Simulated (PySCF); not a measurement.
# C2H5F, SMILES `CCF`: electronic structure

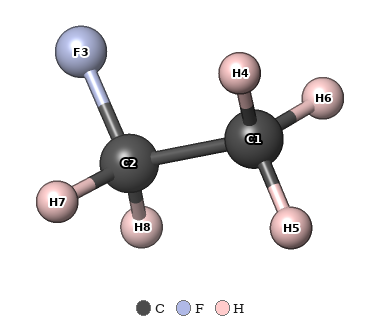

The molecule, with its atoms numbered as below. No frequency check shows the geometry to be a minimum.

Cartesian coordinates (Å):

```
C1       1.1975    0.2147    0.0003
C2      -0.1184   -0.5400    0.0002
F3      -1.1744    0.3414    0.0002
H4       1.2694    0.8430    0.8834
H5       2.0215   -0.4929   -0.0022
H6       1.2673    0.8462   -0.8832
H7      -0.2303   -1.1602    0.8947
H8      -0.2324   -1.1569   -0.8982
```

Part 1: Bonding charge

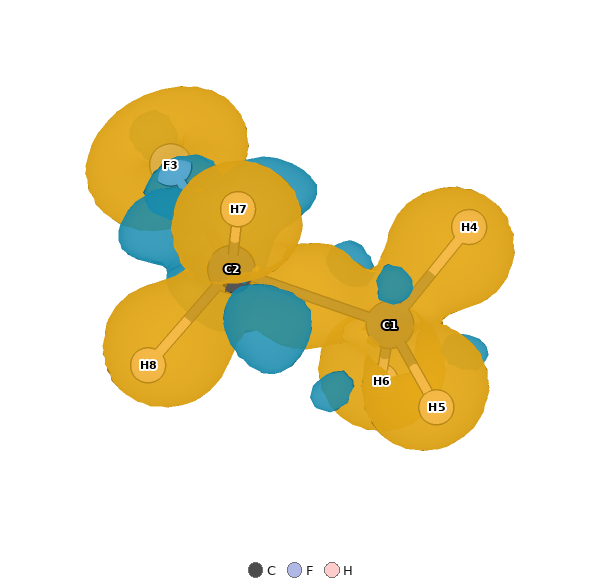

Deformation density (molecule less spherical, spin-averaged free atoms at the same positions), surfaces at ±0.1 e/Å³; yellow: gain, teal: loss.

Level of theory: B3LYP/def2-SVPD (PySCF), at a geometry from GFN2-xTB.

Question: Describe the bonding that the map shows.

Answer: C2–H7: +0.76 e/Å³ at the bond critical point (bond length 1.09 Å). C2–H8: +0.76 e/Å³ at the bond critical point (bond length 1.10 Å). C1–H4 and C1–H6: +0.68 e/Å³ at the bond critical point (bond length 1.09 Å). C1–H5: +0.67 e/Å³ at the bond critical point (bond length 1.09 Å). C1–C2: +0.50 e/Å³ at the bond critical point (bond length 1.52 Å). C2–F3: −0.09 e/Å³ at the bond critical point (bond length 1.38 Å); up to 0.6 Å beside the axis the gain reaches +0.20 e/Å³. In all, 1.7 electrons gather in the regions of gain relative to the promolecule. A small or negative value marks a very polar bond, one between electron-rich atoms, whose free-atom densities already overlap strongly, a long bond to a heavier atom, or a closed-shell contact such as a hydrogen bond.

Question: Where do the Hirshfeld charges lie?

Answer: The highest Hirshfeld charge is on H5 (+0.04 e), the lowest on F3 (−0.15 e).

Part 2: Bond critical points

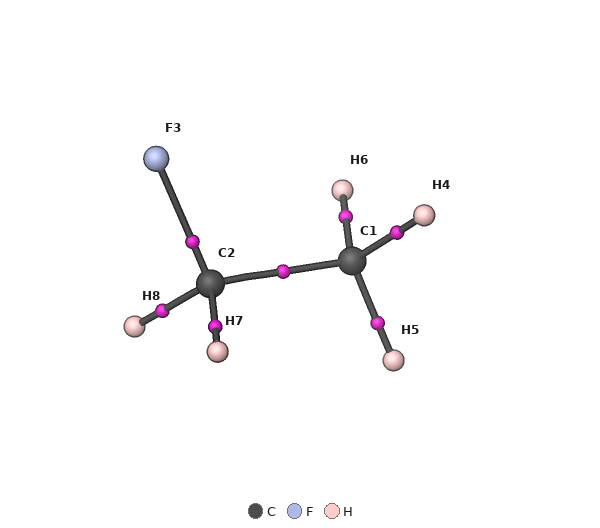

Molecular graph of the electron density (QTAIM): bond paths, bond critical points (magenta), ring points (cyan, if any); weak paths are dashed.

Question: How many critical points of each kind are there, and does the count close?

Answer: 8 nuclei, 7 bond, 0 ring and 0 cage critical points: 8 − 7 + 0 − 0 = 1, as the Poincaré–Hopf relation requires.

Question: Tabulate density, Laplacian, ellipticity and energy density at the bond critical points (atomic units).

Answer:
| bond | length (Å) | ρ (a.u.) | ∇²ρ (a.u.) | ε | H (a.u.) |
| --- | --- | --- | --- | --- | --- |
| C2–H7 | 1.094 | 0.287 | −1.11 | 0.05 | −0.312 |
| C2–H8 | 1.096 | 0.286 | −1.10 | 0.05 | −0.310 |
| C1–H4 (2 alike) | 1.086 | 0.279 | −1.03 | 0.00 | −0.302 |
| C1–H5 | 1.086 | 0.277 | −1.02 | 0.00 | −0.300 |
| C1–C2 | 1.517 | 0.255 | −0.62 | 0.04 | −0.209 |
| C2–F3 | 1.376 | 0.235 | +0.08 | 0.02 | −0.321 |

Question: What kind of interaction is C2–H8?

Answer: Shared-shell (covalent): ρ = 0.286, ∇²ρ = −1.10, H = −0.310 a.u.

Part 3: Local ionisation energy

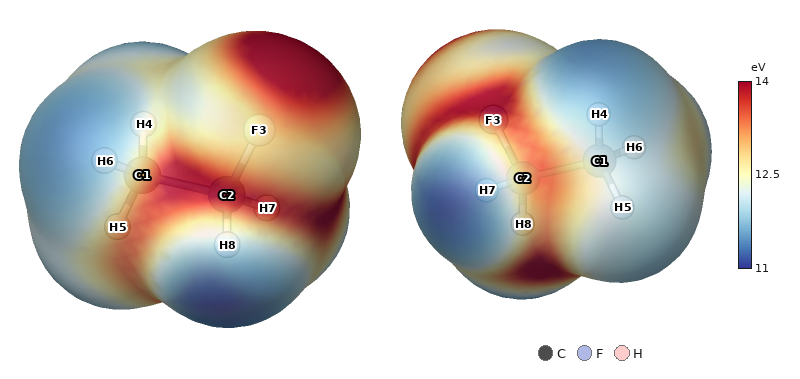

Average local ionisation energy on the surface of electron density 0.001 a.u. (back view left, front view right).

Question: Locate the minima of the map.

Answer: The lowest value is 11.2 eV, 1.4 Å from H8, and at like points elsewhere. Further minima include 11.7 eV, 1.4 Å from H5; 12.5 eV, 1.7 Å from F3. For comparison, the highest occupied orbital lies at −9.2 eV.

Question: What volume does the surface enclose, and what is the dipole moment?

Answer: About 70 Å³; the dipole moment is 1.9 D.

Part 4: In an electric field

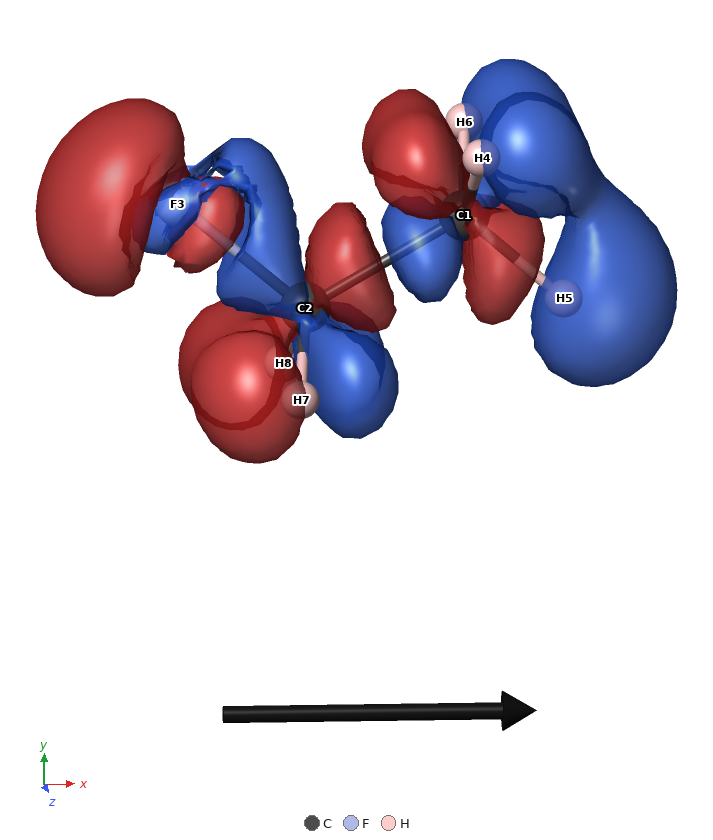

Change of the electron density in a uniform field of 0.21 V/Å along +x (arrow), surfaces at ±0.0015 e/Å³ (red: gain, blue: loss).

Computed with PySCF, B3LYP/def2-SVPD, geometry: GFN2-xTB.

Question: How large is the response?

Answer: The induced dipole is 0.31 D (along the field); α along this axis, from the fields in both directions, is 30 bohr³ (4.5 Å³).

Question: Which atoms gain and lose the most charge?

Answer: Electrons gather most on F3 (Hirshfeld charge changes by −0.009 e) and leave H5 most (+0.007 e); 0.032 electrons are displaced in all.

Part 5: Removing or adding an electron

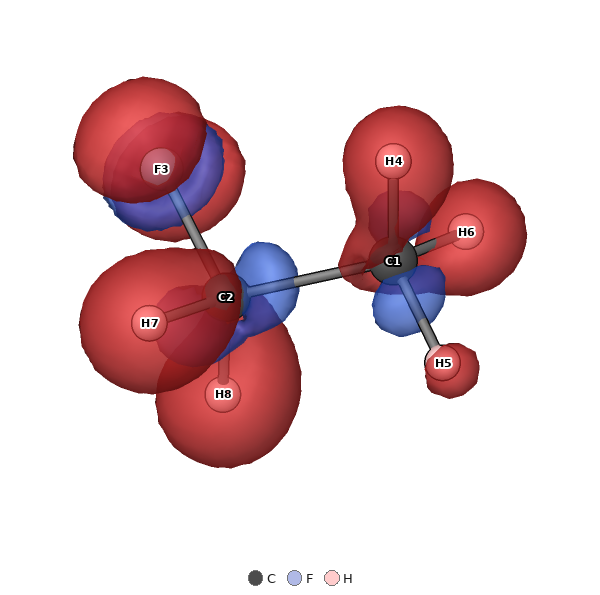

Fukui function f⁻ = ρ(N) − ρ(N−1) at fixed geometry, surfaces at ±0.05 e/Å³ (red positive, blue negative).

PySCF calculation, B3LYP/def2-SVPD, gas phase; geometry: GFN2-xTB.

Question: On which atoms does the density change most on removal of an electron?

Answer: f⁻ (Hirshfeld-condensed) is largest on F3 (0.24) and H7 and H8 (0.14 each); the vertical ionisation energy is 12.12 eV. Condensed values hint at sites of electrophilic attack but needn't mark the atom that reacts. Orbital relaxation makes it negative in places (0.12 e in all).

The PySCF runs shown took 11 s, 25 s and 2.8 min on 1 thread of Arm Neoverse N1, on a shared host.
